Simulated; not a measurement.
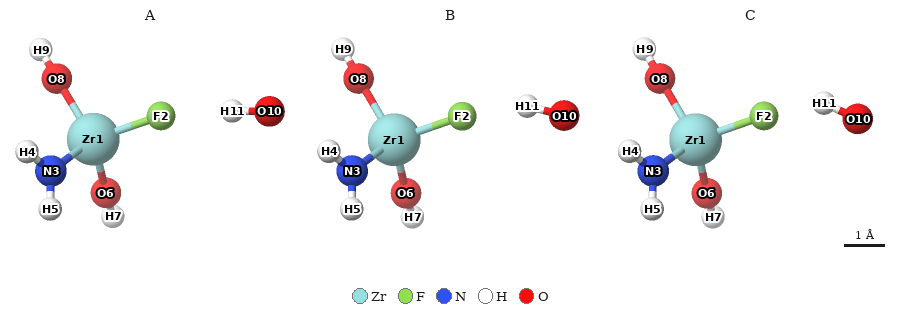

3 geometries from one relaxation of ZrNH5O3F (multiplicity 2), in shuffled order. A ball-and-stick model, seen from a free direction.

The run was meant to prepare an end point of a later path (reaction) calculation, from a guessed geometry; whether the relaxed structure still is that end point isn't judged here.

All numbers below come from UHF/def2-SVP. Settings: collinear spin; force threshold 0.03 eV/Å; at most 50 steps.

Order the frames from highest to lowest energy.

Answer. C, B, A. They are steps 0, 1, 4, at +15.8 kJ/mol, +4.68 kJ/mol relative to the last. The largest move after the best rigid fit is that of O10, 0.37 Å. By element the largest moves are O 0.37 Å, H 0.29 Å, F 0.08 Å, Zr 0.06 Å, N 0.06 Å. Some distances before and after: Zr1–F2 1.971 → 1.956 Å, O10–H11 0.953 → 0.961 Å. Over 3 accepted moves (4 points after the start) the energy falls by 15.8 kJ/mol. The largest force component goes from 1.1 to 0.025 eV/Å. The line search rejected the trial step at point 3 of the run, counted from 0. Cost: 37 s on 4 threads of Arm Neoverse V2 (shared host), peak memory 0.39 GiB.

Limits of the set-up: Hartree-Fock leaves out electron correlation.
